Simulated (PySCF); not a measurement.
## C4H9ClSi: NMR shielding calculation

The run: NMR shielding calculation of C4H9ClSi, SMILES C[Si]1(Cl)CCC1. Method and program: GIAO KT2/pcSseg-1 NMR shielding, non-relativistic, IEF-PCM dimethylsulfoxide (PySCF 2.14.0).

The geometry comes from this level: GFN2-xTB, MD frame at 5421 fs, 300 K. Figures and captions count atoms from 1; the log counts them from 0 in places.

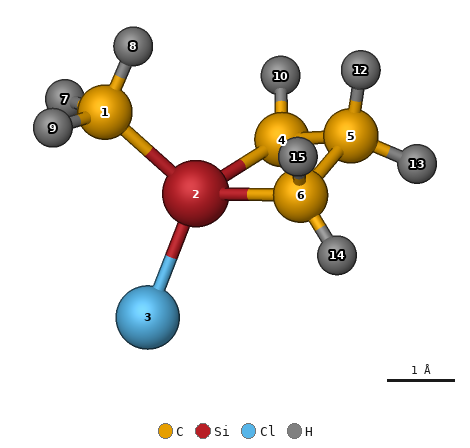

The input geometry (ball-and-stick view, seen at a tilt; atoms are numbered from 1 in the order of the input). Bond lengths as drawn: Cl–Si 2.04 Å, C–C 1.56 to 1.57 Å, C–H 1.05 to 1.13 Å and C–Si 1.89 to 1.91 Å.

### Input
```
{"job": {"kind": "nmr", "xc": "KT2", "basis": "pcSseg-1", "pop": false, "solvent": "dimethylsulfoxide"}, "charge": 0, "multiplicity": 1}
C      1.612928     1.904507    -2.613283
Si     0.198217     0.891383    -1.885798
Cl    -1.534302     1.958903    -1.742526
C      0.196970    -0.865896    -2.595138
C      0.719061    -1.455563    -1.252250
C      0.560577    -0.183265    -0.344104
H      1.390646     2.105636    -3.678650
H      2.545092     1.310309    -2.645877
H      1.889582     2.924470    -2.204622
H      0.725221    -1.314547    -3.488615
H     -0.820644    -1.208322    -2.804959
H      1.734243    -1.766115    -1.312586
H      0.147013    -2.295417    -0.828844
H     -0.204679    -0.370576     0.374926
H      1.497747    -0.044991     0.098075
```

The first line tells a small driver script what to run in PySCF; the rest is the geometry in Å.

Machine: 1 CPU thread, shared host.

Launched with:
```bash
OMP_NUM_THREADS=1 python <driver script> task.json out
```

### What the program printed
```
coarse grid: 13176 points
cycle   1  E = -916.0998683427  dE =  3.954e-01  |g| = 6.380e-01  |ddm| = 3.488e+00
cycle   2  E = -915.9613208471  dE =  1.385e-01  |g| = 9.450e-01  |ddm| = 1.557e+00
cycle   3  E = -916.2087585069  dE = -2.474e-01  |g| = 1.130e-01  |ddm| = 1.019e+00
cycle   4  E = -916.2116642065  dE = -2.906e-03  |g| = 3.071e-02  |ddm| = 1.540e-01
cycle   5  E = -916.2118843677  dE = -2.202e-04  |g| = 8.178e-03  |ddm| = 3.854e-02
cycle   6  E = -916.2119004225  dE = -1.605e-05  |g| = 2.908e-03  |ddm| = 1.057e-02
cycle   7  E = -916.2119024772  dE = -2.055e-06  |g| = 5.225e-04  |ddm| = 3.209e-03
final grid: 116856 points
cycle   8  E = -916.2436243633  dE = -1.548e-04  |g| = 2.328e-02  |ddm| = 4.281e-02
cycle   9  E = -916.2434854040  dE =  1.390e-04  |g| = 3.015e-02  |ddm| = 4.756e-02
cycle  10  E = -916.2437113070  dE = -2.259e-04  |g| = 4.883e-03  |ddm| = 3.419e-02
cycle  11  E = -916.2437173432  dE = -6.036e-06  |g| = 1.053e-03  |ddm| = 5.407e-03
cycle  12  E = -916.2437176417  dE = -2.985e-07  |g| = 1.948e-04  |ddm| = 1.220e-03
cycle  13  E = -916.2437176513  dE = -9.636e-09  |g| = 4.300e-05  |ddm| = 2.474e-04
cycle  14  E = -916.2437176519  dE = -5.318e-10  |g| = 9.001e-06  |ddm| = 5.997e-05
```

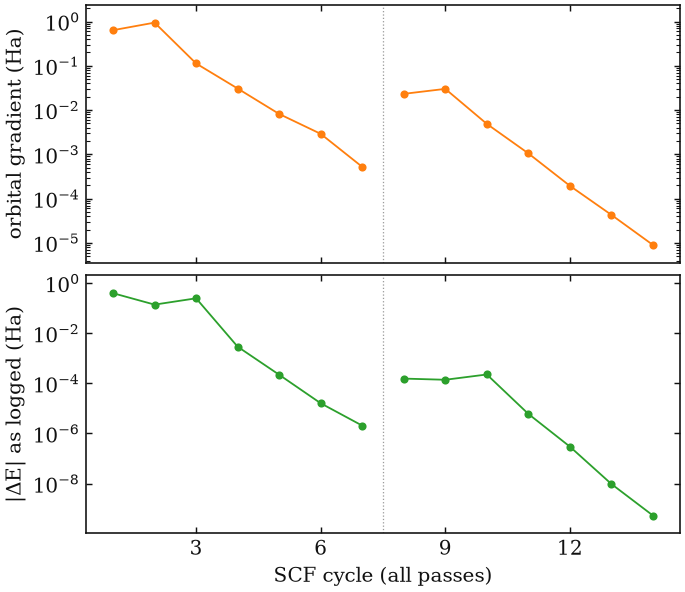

Convergence of the self-consistent field: orbital gradient and size of the energy change against the SCF cycle. The dotted line marks the change from a coarse to the final integration grid. The first 7 cycles use a coarse grid, the final grid takes over at cycle 8, and the field converges after 14 cycles in all.

```
converged SCF energy = -916.2437176519

GIAO shielding tensors (ppm)
atom      isotropic    diamagn.    paramagn.     s11        s22        s33       span
  0 C      176.626     248.888     -72.262    163.101    175.348    191.428     28.327
  1 Si     319.052     881.352    -562.300    283.015    302.791    371.349     88.334
  2 Cl     881.831    1150.954    -269.123    799.906    878.786    966.802    166.896
  3 C      155.619     256.704    -101.085    117.892    164.872    184.093     66.201
  4 C      165.529     254.015     -88.485    155.140    163.198    178.249     23.110
  5 C      159.110     251.744     -92.634    118.029    173.104    186.197     68.168
  6 H       30.388      24.376       6.012     26.821     28.174     36.168      9.347
  7 H       30.370      28.965       1.405     25.894     28.409     36.808     10.914
  8 H       29.724      27.056       2.667     25.497     26.801     36.873     11.376
  9 H       28.825      27.893       0.933     24.509     26.609     35.357     10.848
 10 H       29.306      31.222      -1.916     26.275     28.005     33.636      7.361
 11 H       30.281      33.198      -2.917     26.869     28.267     35.707      8.838
 12 H       29.230      32.155      -2.925     25.137     26.807     35.745     10.608
 13 H       29.942      33.700      -3.758     25.751     28.991     35.083      9.332
 14 H       30.193      33.967      -3.775     25.855     29.176     35.548      9.693
```

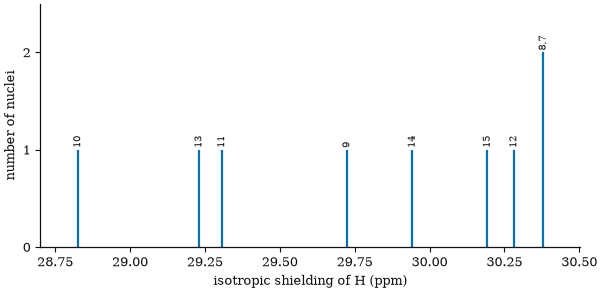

Isotropic shieldings of the hydrogen nuclei in this fixed geometry, labelled by atom number; shielding grows to the right, so chemical shift grows to the left. The least shielded is H10 (28.8 ppm), the most shielded H7 (30.4 ppm).

### Key numbers

- outcome: converged
- total energy: −916.243718 hartree
- HOMO: −6.72 eV
- LUMO: −0.25 eV
- dipole moment: 2.22 D
- isotropic shielding, C: 155.6 to 176.6 ppm
- isotropic shielding, Si: 319.1 ppm
- isotropic shielding, Cl: 881.8 ppm
- isotropic shielding, H: 28.8 to 30.4 ppm
- wall time: 14 s
- peak memory: 0.74 GiB

Hardware used: one thread of Intel Xeon Platinum 8581C. The machine was shared with other jobs.
